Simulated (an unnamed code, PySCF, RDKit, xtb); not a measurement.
**Solving C2H2Cl, step by step**

Task: start from the formula C2H2Cl (odd number of electrons), draw up candidate structures, narrow them down in stages, and characterise the one that lies lowest at 298.15 K.

Plan: many cheap relaxations first (GFN2-xTB), then density-functional screening, relaxation at PBE0-D4/def2-TZVP, vibrations and a final energy. The numbers are computed, not measured.

6 further runs of the same task are left out: 6 set aside as unsound or not needed.

**1. Drawing up candidates**

All bonding patterns within simple valence rules are listed by program: one Lewis structure each, at most two rings and one unusual centre or charged pair. O–O, O–halogen and N–halogen bonds and N–N–N chains are not drawn. That gives 2 candidates.

```
label    SMILES     spin
 c126   C=[C]Cl  doublet
 c390  [CH]=CCl  doublet
```

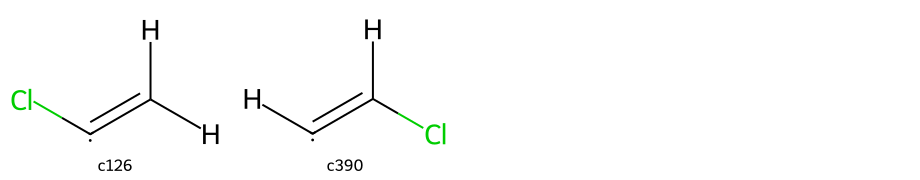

Structural formulas of the candidates.

Candidates are built by distance geometry, with a force field where one applies, in up to four conformers (letters a to d). 6 starts with atoms placed at random are added, to find patterns that the rules miss.

**2. First filter: tight binding**

All 8 starts are relaxed the same way. One of them, c098 (atoms placed at random), in full:

File start.xyz:

```xyz
5
c098
C     -0.511450     0.270140     1.086480
C      1.536780    -0.223260     1.134570
Cl     1.429280     0.603870    -1.318750
H      0.409040     0.529490     0.736750
H      1.265480     0.644310     0.040180
```

Started as:

```bash
$ xtb start.xyz --gfn 2 --opt --uhf 1
```

Log (excerpt; [...] marks lines left out):

```text
* xtb version 6.7.1
[...]
          :  # basis functions                  20          :
[...]
          :  # electrons                        17          :
[...]
          :  Hamiltonian                  GFN2-xTB          :
[...]
          :  net charge                          0          :
          :  unpaired electrons                  1          :
[...]
   *** convergence criteria satisfied after 20 iterations ***
[...]
   *** GEOMETRY OPTIMIZATION CONVERGED AFTER 47 ITERATIONS ***
[...]
   *** convergence criteria satisfied after 3 iterations ***
[...]
         ::                     SUMMARY                     ::
         :::::::::::::::::::::::::::::::::::::::::::::::::::::
         :: total energy              -9.633995734079 Eh    ::
         :: gradient norm              0.000268215059 Eh/a0 ::
         :: HOMO-LUMO gap              5.793201424656 eV    ::
         ::.................................................::
         :: SCC energy                -9.775870785542 Eh    ::
         :: -> isotropic ES            0.012876846079 Eh    ::
         :: -> anisotropic ES         -0.004880021193 Eh    ::
         :: -> anisotropic XC          0.001640851844 Eh    ::
         :: -> dispersion             -0.001754375955 Eh    ::
         :: repulsion energy           0.141875051462 Eh    ::
         :: add. restraining           0.000000000000 Eh    ::
         :: total charge               0.000000000086 e     ::
         :::::::::::::::::::::::::::::::::::::::::::::::::::::
[...]
         9        1.0004           -0.4197556             -11.4221 (HOMO)
        10                         -0.2068594              -5.6289 (LUMO)
[...]
     #   Z          covCN         q      C6AA      α(0)
     1   6 C        0.981    -0.038    37.069    10.226
     2   6 C        1.908    -0.083    33.368     9.329
     3  17 Cl       0.844    -0.354   110.524    16.083
     4   1 H        0.927     0.143     1.439     1.876
     5   1 H        0.844     0.331     0.629     1.243
[...]
     #   Z sym  total        # sym  WBO       # sym  WBO       # sym  WBO
 ---------------------------------------------------------------------------
     1   6 C    3.144 --     2 C    3.019
     2   6 C    3.948 --     1 C    3.019     4 H    0.886
     3  17 Cl   0.880 --     5 H    0.841
     4   1 H    0.972 --     2 C    0.886
     5   1 H    0.890 --     3 Cl   0.841
 ---------------------------------------------------------------------------
[...]
molecular dipole:
                 x           y           z       tot (Debye)
 q only:       -0.437       0.173       0.753
   full:       -0.212       0.250       0.412       1.340
molecular quadrupole (traceless):
[...]
          | TOTAL ENERGY               -9.633995734079 Eh   |
          | GRADIENT NORM               0.000268215059 Eh/α |
          | HOMO-LUMO GAP               5.793201424656 eV   |
           -------------------------------------------------
[...]
```

**3. Distinct minima at GFN2-xTB**

8 of the 8 relaxations converged; 2 ended on a minimum already found. 6 distinct structures remain:

```
label             start     SMILES after     spin  energy (kcal/mol)        note
 c484  random and drawn          C=[C]Cl  doublet                0.0            
c390a  drawn and random         [CH]=CCl  doublet                6.5            
 c043            random  [CH][CH].[Cl] ‡  doublet               19.9  fell apart
 c534            random  [C][CH].[ClH] ‡  doublet               55.4  fell apart
 c098            random  [C][CH].[ClH] ‡  doublet               58.1  fell apart
 c954            random  [C][CH].[ClH] ‡  doublet               59.5  fell apart
```

‡ marks the bonded skeleton alone, with all bonds drawn single: no Lewis structure was assigned that passes a check against the bond lengths.

GFN2-xTB has no spin polarisation, so it can't rank spin states and is rough for open shells.

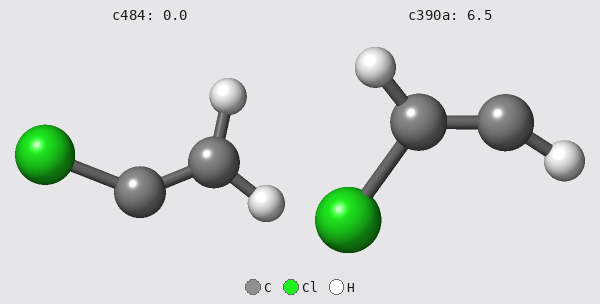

The 2 lowest minima that did not fall apart, with their GFN2-xTB energies in kcal/mol.

**4. Second filter: single points**

A choice of the minima (the low ones first, few conformers of a pattern, up to a cap) and the lowest that fell apart get a single point at r2SCAN-D4/def2-SVP on the tight-binding geometry, and one at HF/STO-3G for comparison. The first, c484:

File input.yaml:

```yaml
crystal:
  periodic: [false, false, false]
  atoms:
    - {symbol: C, position_ang: [0.689827, 0.416699, 0.913825]}
    - {symbol: C, position_ang: [0.230683, -0.319855, -0.052598]}
    - {symbol: Cl, position_ang: [0.355339, -1.897390, -0.533961]}
    - {symbol: H, position_ang: [1.346856, 0.054956, 1.703749]}
    - {symbol: H, position_ang: [0.427195, 1.459669, 0.974186]}
basis:
  gaussian:
    orbitals: def2-SVP
magnetization:
  spin_polarized: true
  initial_magnetization: 1
hamiltonian:
  xc: {name: r2SCAN}
  dispersion: d4
scf:
  lower_state_search: off
```

Started as:

```bash
$ dft run input.yaml --threads 2 --pin off --max-ram 4350MiB --events-out events.jsonl --progress --plain --runs-dir runs
```

Log (excerpt; [...] marks lines left out):

```text
Warning: RAYON_NUM_THREADS=2 ignored (pool sized by the plan → 2); use --threads N
Functional definition: r2SCAN
  name "r2SCAN"
[...]
627 factors; their error is unknown
[...]
mean field -14618.73061182 eV, -537.2284410530 hartree, gradient 2.2e-6 eV, S^2 0.766458; 0 other end points of the search recorded, 0 dependent functions left out
reference -14618.73061818 eV, -537.2284412867 hartree; 16, 15 occupied and 40, 41 virtual orbitals, 627 factors
Total energy: -14618.74758705 eV, -537.2290648810 hartree
Checks for a lower state left out: stability, starts, cluster_reference, orbital_swaps, neighbouring_geometries, increment
```

Run time: 1.2 s. Hardware: 2 threads of Intel Xeon Platinum 8375C at 2.90GHz (Ice Lake), shared host.

Relative energies in kcal/mol, each column from its lowest structure that stays in one piece:

```
label           SMILES     spin  GFN2-xTB  HF/STO-3G  r2SCAN-D4/def2-SVP
 c484          C=[C]Cl  doublet       0.0        0.0                 0.0
c390a         [CH]=CCl  doublet       6.5        0.5                 5.7
 c043  [CH][CH].[Cl] ‡  doublet      19.9       32.0                37.4
```

‡ marks the bonded skeleton alone, with all bonds drawn single: no Lewis structure was assigned that passes a check against the bond lengths.

**5. Relaxing the best candidates**

2 candidates are relaxed at PBE0-D4/def2-TZVP (chosen among the lowest in one piece). The first, c484:

Changes to input.yaml since step 4:

```diff
@@ -9,11 +9,5 @@
 basis:
-  gaussian:
-    orbitals: def2-SVP
-magnetization:
-  spin_polarized: true
-  initial_magnetization: 1
-hamiltonian:
-  xc: {name: r2SCAN}
-  dispersion: d4
-scf:
-  lower_state_search: off
+  gaussian: {orbitals: def2-TZVP}
+magnetization: {spin_polarized: true, initial_magnetization: 1}
+hamiltonian: {xc: {name: PBE0}, dispersion: d4}
+relax: {f_tol: 0.003}
```

Started as:

```bash
$ dft run input.yaml --threads 2 --pin off --max-ram 4350MiB --events-out events.jsonl --progress --plain --runs-dir runs
```

Log (excerpt; [...] marks lines left out):

```text
Warning: RAYON_NUM_THREADS=2 ignored (pool sized by the plan → 2); use --threads N
[...]
Functional definition: PBE0
  name "PBE0"
[...]
716 factors; their error is unknown
[...]
mean field -14620.78824766 eV, -537.3040577752 hartree, gradient 3.4e-5 eV, S^2 0.763220; 0 other end points of the search recorded, 0 dependent functions left out
[...]
reference -14620.78827104 eV, -537.3040586345 hartree; 16, 15 occupied and 95, 96 virtual orbitals, 716 factors
relax step   1: F+E_penalty+E_count = -14620.84988352 eV  Δ(F+E_penalty+E_count) = +0.000e0 eV  max|allowed force component| = 5.021e-1 eV/Å  Δτ_max = 0.0000 Å  (33 SCF iters, accepted)
[...]
relax step   5: F+E_penalty+E_count = -14620.85984313 eV  Δ(F+E_penalty+E_count) = -5.626e-5 eV  max|allowed force component| = 9.880e-3 eV/Å  Δτ_max = 0.0024 Å  (39 SCF iters, accepted)
[...]
relax step   6: F+E_penalty+E_count = -14620.85984584 eV  Δ(F+E_penalty+E_count) = -2.702e-6 eV  max|allowed force component| = 1.695e-3 eV/Å  Δτ_max = 0.0005 Å  (25 SCF iters, accepted)
716 factors; their error is unknown
[...]
mean field -14620.79816688 eV, -537.3044222999 hartree, gradient 7.3e-5 eV, S^2 0.763876; 1 other end points of the search recorded, 0 dependent functions left out
[...]
reference -14620.79819023 eV, -537.3044231581 hartree; 16, 15 occupied and 95, 96 virtual orbitals, 716 factors
Total energy: -14620.85986919 eV, -537.3066898179 hartree
Atom 0 at     0.688182     0.427985     0.916196 Å, force     0.001346     0.000017     0.001695 eV/Å
Atom 1 at     0.222660    -0.308781    -0.059230 Å, force    -0.000970     0.000321    -0.001205 eV/Å
Atom 2 at     0.371088    -1.902052    -0.513486 Å, force     0.000142    -0.000870    -0.000147 eV/Å
Atom 3 at     1.343237     0.019267     1.683661 Å, force    -0.000599     0.000794    -0.000445 eV/Å
Atom 4 at     0.424734     1.477660     0.978060 Å, force     0.000080    -0.000261     0.000102 eV/Å
Dipole moment:     0.082815     0.063970     0.145425 e Å
```

Wall time 11 s (2 threads of Intel Xeon Platinum 8375C at 2.90GHz (Ice Lake), shared host).

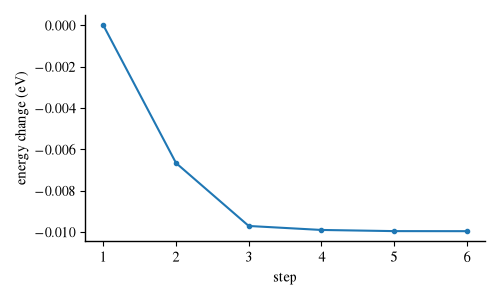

Energy along the run, all evaluated steps.

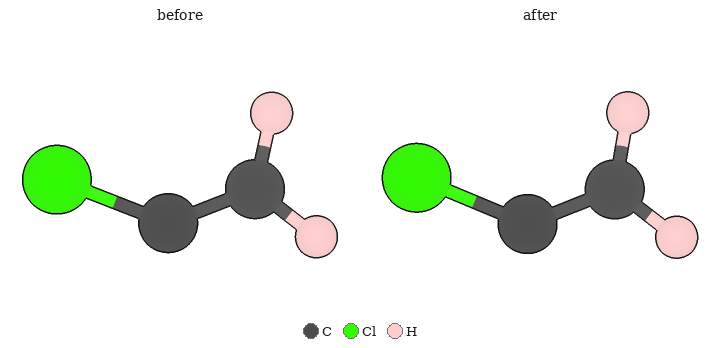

Before and after, at one scale.

After the run. Bond lengths: C1–C2 1.308 Å, C2–Cl3 1.663 Å, C1–H4 1.089 Å, C1–H5 1.084 Å. Angles: C1–C2–Cl3 135.3°, C2–C1–H4 121.9°, C2–C1–H5 120.1°, H4–C1–H5 118.0°.

**6. After refinement**

```
label     spin  r2SCAN-D4/def2-SVP (kcal/mol)  PBE0-D4/def2-TZVP, relaxed (kcal/mol)  time
 c484  doublet                            0.0                                    0.0  11 s
c390a  doublet                            5.7                                    4.7  13 s
```

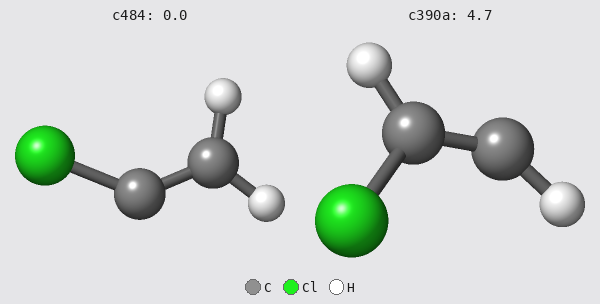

The relaxed structures, with energies at PBE0-D4/def2-TZVP in kcal/mol.

**7. Vibrations and thermal terms**

The lowest few in one piece go on as finalists. Harmonic vibrations at PBE0-D4/def2-TZVP test each finalist and give the zero-point energy and the thermal terms. The first, c484:

File input.yaml:

```yaml
crystal:
  periodic: [false, false, false]
  atoms:
    - {symbol: C, position_ang: [0.688182, 0.427985, 0.916196]}
    - {symbol: C, position_ang: [0.222660, -0.308781, -0.059230]}
    - {symbol: Cl, position_ang: [0.371088, -1.902052, -0.513486]}
    - {symbol: H, position_ang: [1.343237, 0.019267, 1.683661]}
    - {symbol: H, position_ang: [0.424734, 1.477660, 0.978060]}
basis:
  gaussian:
    orbitals: def2-TZVP
total_charge: 0
magnetization:
  spin_polarized: true
  initial_magnetization: 1
hamiltonian:
  xc: pbe0
  dispersion: d4
scf:
  lower_state_search: "off"
phonons: {}
```

Started as:

```bash
$ dft run input.yaml --threads 2 --pin off --max-ram 4350MiB --events-out events.jsonl --progress --plain --runs-dir runs
```

Log (excerpt; [...] marks lines left out):

```text
Warning: RAYON_NUM_THREADS=2 ignored (pool sized by the plan → 2); use --threads N
[... 2 set-up lines as earlier in the session ...]
[...]
716 factors; their error is unknown
[...]
mean field -14620.79816655 eV, -537.3044222877 hartree, gradient 3.7e-6 eV, S^2 0.763876; 0 other end points of the search recorded, 0 dependent functions left out
[...]
reference -14620.79818991 eV, -537.3044231464 hartree; 16, 15 occupied and 95, 96 virtual orbitals, 716 factors
[...]
716 factors; their error is unknown
mean field -14620.79808157 eV, -537.3044191650 hartree, gradient 1.7e-6 eV, S^2 0.763943; 0 other end points of the search recorded, 0 dependent functions left out
[...]
reference -14620.79810493 eV, -537.3044200233 hartree; 16, 15 occupied and 95, 96 virtual orbitals, 716 factors
[...]
716 factors; their error is unknown
[...]
reference -14620.79817589 eV, -537.3044226312 hartree; 16, 15 occupied and 95, 96 virtual orbitals, 716 factors
Total energy: -14620.85986886 eV, -537.3066898060 hartree
Atom 0 at     0.688182     0.427985     0.916196 Å, force     0.001332    -0.000021     0.001663 eV/Å
Atom 1 at     0.222660    -0.308781    -0.059230 Å, force    -0.000948     0.000319    -0.001178 eV/Å
Atom 2 at     0.371088    -1.902052    -0.513486 Å, force     0.000136    -0.000852    -0.000147 eV/Å
Atom 3 at     1.343237     0.019267     1.683661 Å, force    -0.000597     0.000794    -0.000444 eV/Å
Atom 4 at     0.424734     1.477660     0.978060 Å, force     0.000077    -0.000240     0.000105 eV/Å
Dipole moment:     0.082815     0.063971     0.145425 e Å
Vibrations: 354.46 544.98 739.08 870.41 1005.84 1386.40 1701.09 3118.30 3223.48 cm⁻¹, zero-point energy 0.802429 eV
Checks for a lower state left out: stability, starts, cluster_reference, orbital_swaps, neighbouring_geometries, increment
```

It took 31 s on 2 threads of Intel Xeon Platinum 8375C at 2.90GHz (Ice Lake), shared host.

**8. Zero-point energy and free-energy terms**

At 298.15 K and 1 atm, ideal gas, rigid rotor and harmonic oscillator:

```
label    SMILES     spin  point group  lowest mode (cm⁻¹)  zero-point (kcal/mol)  G − E (kcal/mol)
 c484   C=[C]Cl  doublet           Cs                 354                   18.5               2.3
c390a  [CH]=CCl  doublet           Cs                 350                   18.3               1.9
```

**9. The final energy**

Each finalist gets a single point at CCSD(T)/def2-TZVP.

c484, CCSD(T)/def2-TZVP:

File input.yaml:

```yaml
basis:
  gaussian:
    orbitals: def2-TZVP
crystal:
  periodic: [false, false, false]
  atoms:
    - {symbol: C, position_ang: [0.688182, 0.427985, 0.916196]}
    - {symbol: C, position_ang: [0.222660, -0.308781, -0.059230]}
    - {symbol: Cl, position_ang: [0.371088, -1.902052, -0.513486]}
    - {symbol: H, position_ang: [1.343237, 0.019267, 1.683661]}
    - {symbol: H, position_ang: [0.424734, 1.477660, 0.978060]}
magnetization:
  spin_polarized: true
  initial_magnetization: 1
correlation:
  method: ccsd_t
  frozen_orbitals: {H: 0, Cl: 5, C: 1}
scf:
  omitted_lower_state_checks: [cluster_reference]
```

Started as:

```bash
$ dft run input.yaml --threads 2 --pin off --max-ram 4350MiB --events-out events.jsonl --progress --plain --runs-dir runs
```

Log (excerpt; [...] marks lines left out):

```text
Warning: RAYON_NUM_THREADS=2 ignored (pool sized by the plan → 2); use --threads N
Functional definition: HF
  name "HF"
[...]
708 factors; integrals over basis functions are off by at most 1.3e-3 eV
[...]
mean field -14594.90917870 eV, -536.3530195326 hartree, gradient 5.9e-6 eV, S^2 0.954759; 0 other end points of the search recorded, 0 dependent functions left out
7 core orbitals not correlated: weight in the atoms' cores, before any rotation towards them, 1.000 or more for the frozen orbitals, at most 0.000 for the correlated occupied ones
reference -14594.90917870 eV, -536.3530195326 hartree; 9, 8 occupied and 95, 96 virtual orbitals, 708 factors
second order -12.43950701 eV of doubles, -0.00000000 eV of singles
cycle   1  -13.04322829 eV  change   -6.0e-1 eV  update   9.5e-2
[...]
cycle  12  -13.65566919 eV  change    2.6e-6 eV  update   1.4e-5
perturbative correction -0.64367752 eV, -0.0236547126 hartree
Total energy: -14609.20852542 eV, -536.8785108319 hartree
Checks for a lower state left out: cluster_reference
```

It took 9.6 s on 2 threads of Intel Xeon Platinum 8375C at 2.90GHz (Ice Lake), shared host; peak memory 0.89 GiB.

**10. c390a at CCSD(T)/def2-TZVP**

File input.yaml:

```yaml
crystal:
  periodic: [false, false, false]
  atoms:
    - symbol: C
      position_ang: [-1.812978, 1.743689, -1.171088]
    - symbol: C
      position_ang: [-1.886185, 1.766589, 0.123329]
    - symbol: Cl
      position_ang: [-2.220371, 0.341936, 1.077401]
    - symbol: H
      position_ang: [-1.892540, 1.075247, -2.011132]
    - symbol: H
      position_ang: [-1.750407, 2.653231, 0.730832]
basis:
  gaussian:
    orbitals: def2-TZVP
scf:
  omitted_lower_state_checks: [cluster_reference]
correlation:
  method: ccsd_t
  frozen_orbitals: {H: 0, Cl: 5, C: 1}
magnetization:
  spin_polarized: true
  initial_magnetization: 1
```

Started as:

```bash
$ dft run input.yaml --threads 2 --pin off --max-ram 4350MiB --events-out events.jsonl --progress --plain --runs-dir runs
```

Log (excerpt; [...] marks lines left out):

```text
Warning: RAYON_NUM_THREADS=2 ignored (pool sized by the plan → 2); use --threads N
[... 2 set-up lines as earlier in the session ...]
[...]
709 factors; integrals over basis functions are off by at most 1.1e-3 eV
[...]
mean field -14594.80714756 eV, -536.3492699574 hartree, gradient 8.5e-7 eV, S^2 0.953588; 1 other end points of the search recorded, 0 dependent functions left out
7 core orbitals not correlated: weight in the atoms' cores, before any rotation towards them, 1.000 or more for the frozen orbitals, at most 0.000 for the correlated occupied ones
reference -14594.80714756 eV, -536.3492699574 hartree; 9, 8 occupied and 95, 96 virtual orbitals, 709 factors
second order -12.37334820 eV of doubles, -0.00000000 eV of singles
cycle   1  -12.99879643 eV  change   -6.3e-1 eV  update   9.2e-2
[...]
cycle  12  -13.60147292 eV  change   -1.0e-5 eV  update   1.5e-5
perturbative correction -0.63213319 eV, -0.0232304661 hartree
Total energy: -14609.04075367 eV, -536.8723453339 hartree
Checks for a lower state left out: cluster_reference
```

Run time: 10 s. Hardware: 2 threads of Intel Xeon Platinum 8375C at 2.90GHz (Ice Lake), shared host; peak memory 0.89 GiB.

**11. Free energies and the winner**

Energies in kcal/mol from c484; G adds the thermal terms to the CCSD(T)/def2-TZVP energy. The columns left of the relaxed level are at the tight-binding geometries.

```
label    SMILES     spin  GFN2-xTB  HF/STO-3G  r2SCAN-D4/def2-SVP  PBE0-D4/def2-TZVP  HF/def2-TZVP  MP2/def2-TZVP  CCSD(T)/def2-TZVP    G  share at equilibrium     T1
 c484   C=[C]Cl  doublet       0.0        0.0                 0.0                0.0           0.0            0.0                0.0  0.0                99.7 %  0.037
c390a  [CH]=CCl  doublet       6.5        0.5                 5.7                4.7           2.4            3.9                3.9  3.5                 0.3 %  0.035
```

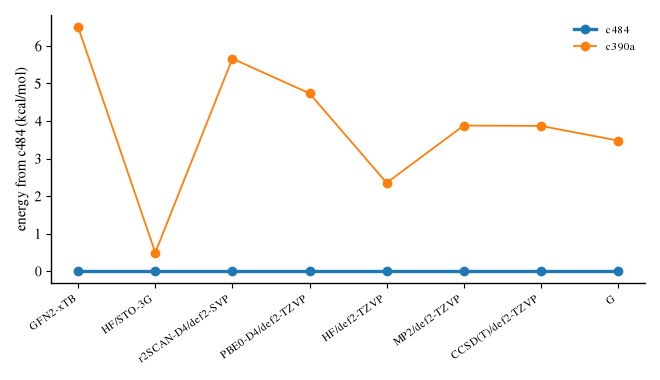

The finalists at each level, measured from c484.

Lowest found: c484, `C=[C]Cl`, a doublet of point group Cs. Bond lengths: C1–C2 1.308 Å, C2–Cl3 1.663 Å, C1–H4 1.089 Å, C1–H5 1.084 Å. Angles: C1–C2–Cl3 135.3°, C2–C1–H4 121.9°, C2–C1–H5 120.1°, H4–C1–H5 118.0°.

```xyz
5

C     0.6882    0.4280    0.9162
C     0.2227   -0.3088   -0.0592
Cl    0.3711   -1.9021   -0.5135
H     1.3432    0.0193    1.6837
H     0.4247    1.4777    0.9781
```

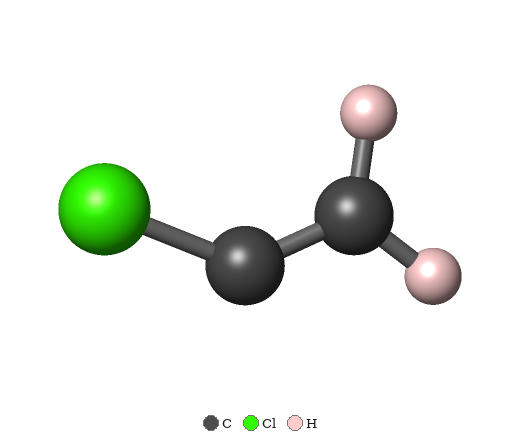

The lowest structure found, seen from a chosen angle (carbon dark grey, chlorine green, hydrogen pink).

[end of part 1 of 2]
